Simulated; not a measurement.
Geometry relaxation of SnH5ClO3 (part 1 of 2)

SnH5ClO3, computed with RKS PBE/def2-SVP.

The input holds or restrains some coordinates. It belongs to a series of runs on one base structure; here: pulled along the bonds that form and break, towards end B. Figures and captions count atoms from 1; the log counts them from 0 in places.

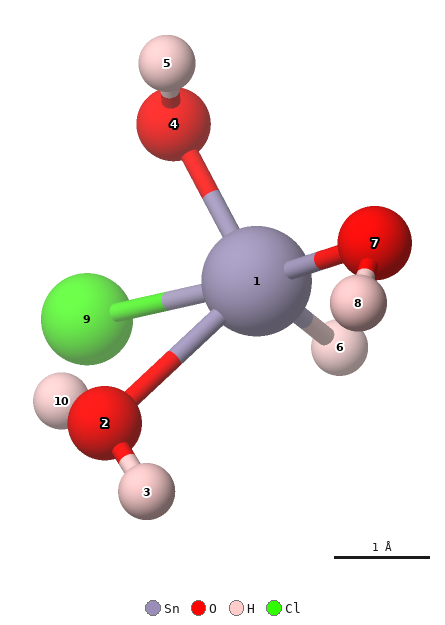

*The starting structure (ball-and-stick view, seen at a tilt; atoms are numbered from 1 in the order of the input). Sticks mark near contacts.*

Input:
```yaml
crystal:
  periodic: [false, false, false]
  atoms:
    - { symbol: Sn, position_ang: [0.0, 0.0, 0.0] }
    - { symbol: O, position_ang: [0.0, 0.0, 2.31] }
    - { symbol: H, position_ang: [-0.9095, -0.2814, 2.6471] }
    - { symbol: O, position_ang: [1.8483, 0.0, -0.6527] }
    - { symbol: H, position_ang: [2.1646, -0.9521, -0.7693] }
    - { symbol: H, position_ang: [-0.8195, 1.4198, -0.5794] }
    - { symbol: O, position_ang: [-0.9232, -1.5994, -0.6527] }
    - { symbol: H, position_ang: [-1.3778, -2.065, 0.1197] }
    - { symbol: Cl, position_ang: [1.4213, 2.1433, 0.8545] }
    - { symbol: H, position_ang: [0.7379, 1.1128, 2.0705] }
basis:
  gaussian: { orbitals: def2-SVP }
hamiltonian:
  xc: pbe
relax:
  f_tol: 0.15
  max_steps: 25
  restrain:
    - { distance: [0, 8], at: 2.41, k: 30.0 }
    - { distance: [9, 1], at: 1.01, k: 30.0 }
    - { distance: [0, 1], at: 3.16, k: 30.0 }
    - { distance: [9, 8], at: 2.57, k: 30.0 }
output:
  orbitals: {}
```

Machine: 4 threads of Arm Neoverse V2, 24 GiB of memory available, shared host.

Launched with:
```bash
dft run input.yaml --threads 4 --pin off --max-ram 5120MiB --backend cpu --events-out ev --progress --plain --runs-dir out
```

What the program printed:
```
The last accepted step is kept in [file] (removed where the run ends without a failure and the disk answers)
Engine: dft, aarch64-unknown-linux-gnu
Functional definition: PBE
  parameter kappa = 0.804
  parameter beta = 0.06672455060314922
  exchange = pbe_x(kappa = kappa, mu = beta*pi^2/3)
  correlation = pbe_c(beta = beta)
1205 factors; their error is unknown
mean field evaluation 1: about -24539.8070 eV, gradient 9.3e1 eV
mean field evaluation 2: about -24428.4349 eV, gradient 2.3e2 eV
mean field evaluation 4: about -24553.3295 eV, gradient 3.5e1 eV
mean field evaluation 8: about -24555.6466 eV, gradient 7.7e-1 eV
mean field evaluation 16: about -24555.6133 eV, gradient 1.1e-3 eV
mean field -24555.61327273 eV, -902.4021433805 hartree, gradient 4.0e-5 eV, S^2 0.000000; 0 other end points of the search recorded, 0 dependent functions left out
the calculation of the forces begins
reference -24555.61331407 eV, -902.4021448994 hartree; 34, 34 occupied and 77, 77 virtual orbitals, 1205 factors
relax step   1: F+E_penalty+E_count = -24555.61327273 eV  Δ(F+E_penalty+E_count) = +0.000e0 eV  max|allowed force component| = 2.546e0 eV/Å  E_restraint = 24.46578390 eV  max|allowed force component, restraints' pulls added| = 2.316e1 eV/Å  Δτ_max = 0.0000 Å  (30 SCF iters, accepted)
  distance Sn 0 - Cl 8 = 2.7100 Å
  distance H 9 - O 1 = 1.3565 Å
  distance Sn 0 - O 1 = 2.3100 Å
  distance H 9 - Cl 8 = 1.7342 Å
these checks for a lower state are left out or cut short: starts, cluster_reference, orbital_swaps, neighbouring_geometries, increment
1205 factors; their error is unknown
mean field -24555.29339315 eV, -902.3903880225 hartree, gradient 2.0e-5 eV, S^2 0.000000; 0 other end points of the search recorded, 0 dependent functions left out
[... from here on the field's lines of each further geometry are left out, up to the last ...]
relax step   2: F+E_penalty+E_count = -24555.29339315 eV  Δ(F+E_penalty+E_count) = +3.199e-1 eV  max|allowed force component| = 2.120e0 eV/Å  E_restraint = 10.45468046 eV  max|allowed force component, restraints' pulls added| = 1.483e1 eV/Å  Δτ_max = 0.1902 Å  (35 SCF iters, accepted)
relax step   3: F+E_penalty+E_count = -24555.40660446 eV  Δ(F+E_penalty+E_count) = -1.132e-1 eV  max|allowed force component| = 1.918e0 eV/Å  E_restraint = 3.00628463 eV  max|allowed force component, restraints' pulls added| = 8.437e0 eV/Å  Δτ_max = 0.1948 Å  (35 SCF iters, accepted)
relax step   4: F+E_penalty+E_count = -24556.00007363 eV  Δ(F+E_penalty+E_count) = -5.935e-1 eV  max|allowed force component| = 2.290e0 eV/Å  E_restraint = 0.14766436 eV  max|allowed force component, restraints' pulls added| = 3.766e0 eV/Å  Δτ_max = 0.1941 Å  (35 SCF iters, accepted)
relax step   5: F+E_penalty+E_count = -24556.61552792 eV  Δ(F+E_penalty+E_count) = -6.155e-1 eV  max|allowed force component| = 7.390e-1 eV/Å  E_restraint = 0.02049291 eV  max|allowed force component, restraints' pulls added| = 1.296e0 eV/Å  Δτ_max = 0.1948 Å  (35 SCF iters, accepted)
relax step   6: F+E_penalty+E_count = -24556.90411293 eV  Δ(F+E_penalty+E_count) = -2.886e-1 eV  max|allowed force component| = 1.877e0 eV/Å  E_restraint = 0.01288472 eV  max|allowed force component, restraints' pulls added| = 2.321e0 eV/Å  Δτ_max = 0.1929 Å  (34 SCF iters, accepted)
relax step   7: F+E_penalty+E_count = -24557.15769478 eV  Δ(F+E_penalty+E_count) = -2.536e-1 eV  max|allowed force component| = 1.217e0 eV/Å  E_restraint = 0.00270806 eV  max|allowed force component, restraints' pulls added| = 1.067e0 eV/Å  Δτ_max = 0.1950 Å  (32 SCF iters, accepted)
relax step   8: F+E_penalty+E_count = -24557.32874270 eV  Δ(F+E_penalty+E_count) = -1.710e-1 eV  max|allowed force component| = 7.371e-1 eV/Å  E_restraint = 0.00496130 eV  max|allowed force component, restraints' pulls added| = 7.371e-1 eV/Å  Δτ_max = 0.1914 Å  (30 SCF iters, accepted)
relax step   9: F+E_penalty+E_count = -24557.44967427 eV  Δ(F+E_penalty+E_count) = -1.209e-1 eV  max|allowed force component| = 1.101e0 eV/Å  E_restraint = 0.00484735 eV  max|allowed force component, restraints' pulls added| = 1.101e0 eV/Å  Δτ_max = 0.1903 Å  (31 SCF iters, accepted)
relax step  10: F+E_penalty+E_count = -24557.55326321 eV  Δ(F+E_penalty+E_count) = -1.036e-1 eV  max|allowed force component| = 1.427e0 eV/Å  E_restraint = 0.00284870 eV  max|allowed force component, restraints' pulls added| = 1.427e0 eV/Å  Δτ_max = 0.1978 Å  (30 SCF iters, accepted)
relax step  11: F+E_penalty+E_count = -24557.64888613 eV  Δ(F+E_penalty+E_count) = -9.562e-2 eV  max|allowed force component| = 1.071e0 eV/Å  E_restraint = 0.00238494 eV  max|allowed force component, restraints' pulls added| = 1.071e0 eV/Å  Δτ_max = 0.1950 Å  (30 SCF iters, accepted)
relax step  12: F+E_penalty+E_count = -24557.68683837 eV  Δ(F+E_penalty+E_count) = -3.795e-2 eV  max|allowed force component| = 7.429e-1 eV/Å  E_restraint = 0.00413789 eV  max|allowed force component, restraints' pulls added| = 7.429e-1 eV/Å  Δτ_max = 0.1130 Å  (29 SCF iters, accepted)
relax step  13: F+E_penalty+E_count = -24557.70883183 eV  Δ(F+E_penalty+E_count) = -2.199e-2 eV  max|allowed force component| = 8.430e-1 eV/Å  E_restraint = 0.00548563 eV  max|allowed force component, restraints' pulls added| = 6.396e-1 eV/Å  Δτ_max = 0.1702 Å  (30 SCF iters, accepted)
relax step  14: F+E_penalty+E_count = -24557.73399608 eV  Δ(F+E_penalty+E_count) = -2.516e-2 eV  max|allowed force component| = 6.066e-1 eV/Å  E_restraint = 0.01006186 eV  max|allowed force component, restraints' pulls added| = 3.454e-1 eV/Å  Δτ_max = 0.1197 Å  (30 SCF iters, accepted)
relax step  15: F+E_penalty+E_count = -24557.75088965 eV  Δ(F+E_penalty+E_count) = -1.689e-2 eV  max|allowed force component| = 5.931e-1 eV/Å  E_restraint = 0.01064313 eV  max|allowed force component, restraints' pulls added| = 1.586e-1 eV/Å  Δτ_max = 0.1100 Å  (30 SCF iters, accepted)
relax step  16: F+E_penalty+E_count = -24557.75872352 eV  Δ(F+E_penalty+E_count) = -7.834e-3 eV  max|allowed force component| = 6.026e-1 eV/Å  E_restraint = 0.00923324 eV  max|allowed force component, restraints' pulls added| = 3.014e-1 eV/Å  Δτ_max = 0.0959 Å  (29 SCF iters, accepted)
relax step  17: F+E_penalty+E_count = -24557.76840965 eV  Δ(F+E_penalty+E_count) = -9.686e-3 eV  max|allowed force component| = 6.153e-1 eV/Å  E_restraint = 0.00838856 eV  max|allowed force component, restraints' pulls added| = 1.970e-1 eV/Å  Δτ_max = 0.0768 Å  (28 SCF iters, accepted)
relax step  18: F+E_penalty+E_count = -24557.79285963 eV  Δ(F+E_penalty+E_count) = -2.445e-2 eV  max|allowed force component| = 8.370e-1 eV/Å  E_restraint = 0.03006006 eV  max|allowed force component, restraints' pulls added| = 1.163e0 eV/Å  Δτ_max = 0.1952 Å  (32 SCF iters, accepted)
relax step  19: F+E_penalty+E_count = -24557.81853064 eV  Δ(F+E_penalty+E_count) = -2.567e-2 eV  max|allowed force component| = 4.277e-1 eV/Å  E_restraint = 0.00669931 eV  max|allowed force component, restraints' pulls added| = 1.739e-1 eV/Å  Δτ_max = 0.2000 Å  (32 SCF iters, accepted)
relax step  20: F+E_penalty+E_count = -24557.82218946 eV  Δ(F+E_penalty+E_count) = -3.659e-3 eV  max|allowed force component| = 4.819e-1 eV/Å  E_restraint = 0.00539306 eV  max|allowed force component, restraints' pulls added| = 1.450e-1 eV/Å  Δτ_max = 0.1947 Å  (29 SCF iters, accepted)
relax step  21: F+E_penalty+E_count = -24557.80132389 eV  Δ(F+E_penalty+E_count) = +2.087e-2 eV  max|allowed force component| = 1.059e0 eV/Å  E_restraint = 0.01518775 eV  max|allowed force component, restraints' pulls added| = 1.149e0 eV/Å  Δτ_max = 0.1855 Å  (31 SCF iters, rejected (line search))
relax step  22: F+E_penalty+E_count = -24557.82465531 eV  Δ(F+E_penalty+E_count) = -2.466e-3 eV  max|allowed force component| = 4.103e-1 eV/Å  E_restraint = 0.00502245 eV  max|allowed force component, restraints' pulls added| = 1.561e-1 eV/Å  Δτ_max = 0.0904 Å  (28 SCF iters, accepted)
the calculation of the forces begins
reference -24557.82752774 eV, -902.4835157510 hartree; 34, 34 occupied and 77, 77 virtual orbitals, 1205 factors
relax step  23: F+E_penalty+E_count = -24557.82748761 eV  Δ(F+E_penalty+E_count) = -2.832e-3 eV  max|allowed force component| = 4.188e-1 eV/Å  E_restraint = 0.00518524 eV  max|allowed force component, restraints' pulls added| = 3.478e-2 eV/Å  Δτ_max = 0.0597 Å  (28 SCF iters, accepted)
  distance Sn 0 - Cl 8 = 2.4074 Å
  distance H 9 - O 1 = 0.9926 Å
  distance Sn 0 - O 1 = 3.1645 Å
  distance H 9 - Cl 8 = 2.5737 Å
1205 factors; their error is unknown
mean field evaluation 192: about -24557.8616 eV, gradient 2.6e-2 eV
```

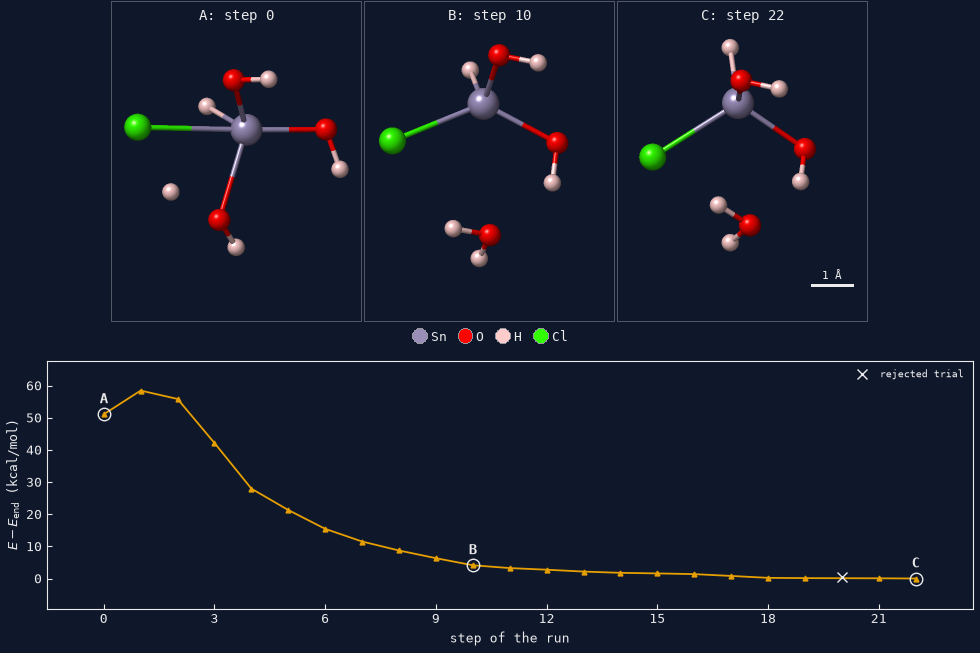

*Frames of the restrained relaxation (ball-and-stick view, seen at a tilt) above the curves, on which the letters mark them (the first geometry is step 0 here and step 1 in the log).*

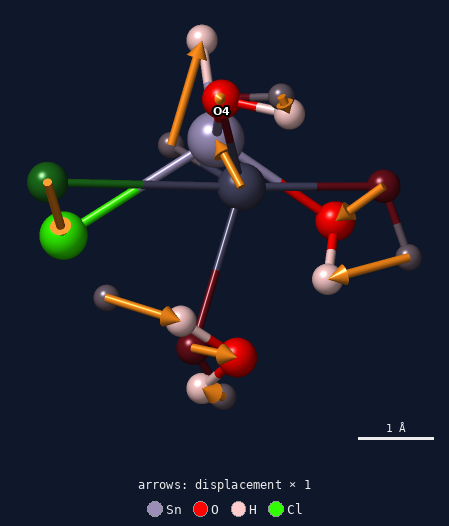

*Start (faint) and end (solid) with the displacements as orange arrows, at true length (ball-and-stick view, seen at a tilt). The two geometries are laid on each other by the best rigid fit.*

The atom that moves furthest after the best rigid fit is H6 (1.46 Å). By element the largest moves are H 1.46 Å, Cl 1.35 Å, O 0.84 Å, Sn 0.77 Å. Distances before and after: Sn1–O2 2.310 → 3.165 Å, O2–H10 1.357 → 0.993 Å, Sn1–Cl9 2.710 → 2.407 Å, Sn1–O4 1.960 → 2.005 Å. New bonds form: O2–H10 (1.36 → 0.99 Å). Bonds break: Sn1–O2 (2.31 → 3.16 Å). Among the angles that change: O7–Sn1–Cl9 176.5° → 112.2°, H6–Sn1–Cl9 72.9° → 107.7°, O4–Sn1–Cl9 67.1° → 101.5°. After 22 geometry steps the energy has fallen by 51.1 kcal/mol. Largest force component: 2.5 eV/Å at the start, 0.42 eV/Å at the end. The line search rejected the trial step at point 20 (counted from 0) and went back. (Atoms are counted from 1 in the order of the input.)

```
mean field -24557.82748761 eV, -902.4835142764 hartree, gradient 2.0e-5 eV, S^2 0.000000; 1 other end points of the search recorded, 0 dependent functions left out
the calculation of the forces begins
reference -24557.82752774 eV, -902.4835157510 hartree; 34, 34 occupied and 77, 77 virtual orbitals, 1205 factors
Total energy: -24557.82752774 eV, -902.4835157510 hartree
Atom 0 at     0.036456     0.507102    -0.572058 Å, force    -0.033632     0.090374    -0.039428 eV/Å
Atom 1 at     0.175829    -0.642554     2.372943 Å, force     0.418833     0.271959     0.028431 eV/Å
Atom 2 at    -0.472705     0.006155     2.714138 Å, force     0.012218    -0.003930    -0.004440 eV/Å
Atom 3 at     1.908636    -0.204853    -0.670353 Å, force    -0.009663     0.004255     0.003478 eV/Å
Atom 4 at     1.857984    -1.181524    -0.636391 Å, force     0.004363    -0.008670     0.004350 eV/Å
Atom 5 at    -0.495515     1.279266    -2.011156 Å, force     0.004999    -0.004337    -0.005715 eV/Å
Atom 6 at    -1.210103    -0.945601    -0.032349 Å, force     0.016108     0.019702    -0.032134 eV/Å
Atom 7 at    -0.857010    -1.195397     0.859136 Å, force     0.006865     0.012219     0.008695 eV/Å
Atom 8 at     0.253277     2.196768     1.128954 Å, force    -0.036437     0.032710    -0.105064 eV/Å
Atom 9 at     0.945251    -0.041361     2.194836 Å, force    -0.383654    -0.414282     0.141826 eV/Å
Dipole moment:    -0.031422    -0.050757    -0.011662 e Å
```

Trajectory as extended XYZ (Å, eV, eV/Å), 23 frames, from step=1 to step=23:
```
10
Properties=species:S:1:pos:R:3:forces:R:3 step=1 energy=-24555.61327
Sn    0.0000    0.0000    0.0000    0.0700   2.2994   0.8084
O     0.0000    0.0000    2.3100    0.0148  -0.2554  -1.6716
H    -0.9095   -0.2814    2.6471    1.1766   1.0876  -0.1265
O     1.8483    0.0000   -0.6527    1.1236  -2.5456  -0.6812
H     2.1646   -0.9521   -0.7693   -0.3061   1.0952  -0.1012
H    -0.8195    1.4198   -0.5794   -0.3945  -0.4831   0.0288
O    -0.9232   -1.5994   -0.6527   -1.1044  -1.7645   1.1883
H    -1.3778   -2.0650    0.1197    0.5770   0.4472  -1.1755
Cl    1.4213    2.1433    0.8545   -0.5972  -0.1476   2.3229
H     0.7379    1.1128    2.0705   -0.5598   0.2668  -0.5924
10
Properties=species:S:1:pos:R:3:forces:R:3 step=2 energy=-24555.29339
Sn    0.0329    0.0808   -0.1379   -0.3261   0.8935   1.5214
O     0.0279    0.0213    2.4646    1.3685   0.1603  -2.1200
H    -0.9092   -0.2715    2.6522    0.8240   1.5655   0.0821
O     1.8716   -0.0148   -0.6669    1.7195  -2.0049  -0.9937
H     2.1648   -0.9536   -0.7719    0.0134   0.2483  -0.2395
H    -0.8275    1.4209   -0.5831   -1.0495   0.4041  -0.4334
O    -0.9263   -1.6072   -0.6478   -0.3320  -0.6108   0.8786
H    -1.3745   -2.0623    0.1154    0.4058   0.3405  -0.6277
Cl    1.4333    2.1708    0.7338   -0.6407   0.0936   1.6696
H     0.6492    0.9935    2.1892   -1.9828  -1.0901   0.2628
10
Properties=species:S:1:pos:R:3:forces:R:3 step=3 energy=-24555.40660
Sn    0.0706    0.1576   -0.2465   -0.6372  -0.0746   1.5145
O     0.0588    0.0217    2.5890    0.7066  -1.1298  -1.0362
H    -0.9002   -0.2442    2.6559    0.9873   1.7268  -0.0800
O     1.9041   -0.0375   -0.6855    1.9181  -1.2902  -1.0577
H     2.1700   -0.9638   -0.7778    0.2929  -0.7199  -0.3469
H    -0.8519    1.4374   -0.5957   -1.5035   0.8692  -0.6844
O    -0.9215   -1.6019   -0.6370    0.2668   0.2814   0.4911
H    -1.3696   -2.0577    0.1120    0.2708   0.2713  -0.1792
Cl    1.4276    2.1847    0.6160   -0.6067   0.3825   1.1785
H     0.5542    0.8816    2.3173   -1.6950  -0.3165   0.2004
10
Properties=species:S:1:pos:R:3:forces:R:3 step=4 energy=-24556.00007
Sn    0.1271    0.2644   -0.3424   -0.3172  -0.4627   0.7878
O     0.0816   -0.0371    2.7347   -0.3089  -2.2903  -0.1450
H    -0.8932   -0.1943    2.6778    0.8129   1.2094  -0.0267
O     1.9891   -0.1237   -0.7599    0.5908  -0.3025  -0.5816
H     2.1997   -1.0615   -0.8146    0.0782  -0.9359  -0.2768
H    -0.9712    1.4874   -0.6637   -0.8914   0.0671  -0.6081
O    -0.8737   -1.5430   -0.6114    0.4786   0.6241   0.2074
H    -1.3352   -2.0173    0.1125    0.2611   0.3329   0.0332
Cl    1.3505    2.1998    0.5426   -0.1750   0.4894   0.9708
H     0.4675    0.8032    2.4722   -0.5290   1.2684  -0.3609
10
Properties=species:S:1:pos:R:3:forces:R:3 step=5 energy=-24556.61553
Sn    0.1810    0.3391   -0.3671   -0.0775  -0.3572   0.3987
O     0.0805   -0.1131    2.7456   -0.1657  -0.5577  -0.6284
H    -0.9075   -0.1419    2.7506    0.7390   0.6934   0.0671
O     2.0238   -0.2178   -0.8594    0.0693   0.1778  -0.2584
H     2.1689   -1.1787   -0.8831   -0.3003  -0.3781  -0.1463
H    -1.0949    1.4277   -0.8019   -0.0395  -0.2241  -0.3852
O    -0.7851   -1.4558   -0.5865    0.2164   0.2112   0.2490
H    -1.2545   -1.9204    0.1378    0.2635   0.3111   0.0069
Cl    1.3039    2.2467    0.6446   -0.1273   0.0713   0.6295
H     0.4261    0.7921    2.5671   -0.5779   0.0523   0.0670
10
Properties=species:S:1:pos:R:3:forces:R:3 step=6 energy=-24556.90411
Sn    0.2258    0.3755   -0.4231   -0.1820  -0.0962   0.4543
O     0.0646   -0.1813    2.6722   -0.9960   1.8769  -0.0744
H    -0.9237   -0.0793    2.8605    1.4045  -0.1218  -0.1851
O     2.0436   -0.2419   -0.9597    0.0078  -0.2875  -0.2289
H     2.0651   -1.2278   -0.9790   -0.2480   0.2972  -0.1055
H    -1.1004    1.3670   -0.9850    0.2922  -0.1558  -0.2714
O    -0.7026   -1.4214   -0.5487    0.0355  -0.0886   0.2657
H    -1.1660   -1.8314    0.2112    0.2722   0.2811  -0.0227
Cl    1.2533    2.2239    0.7752   -0.1584  -0.0346   0.3962
H     0.3824    0.7946    2.7242   -0.4276  -1.6705  -0.2282
```

Timing: the PBE/def2-SVP relaxation behind this (10 atoms in its input) took 26 s of wall time on 4 threads of Arm Neoverse V2. The machine was shared, so the time is rough. The program was a development build.
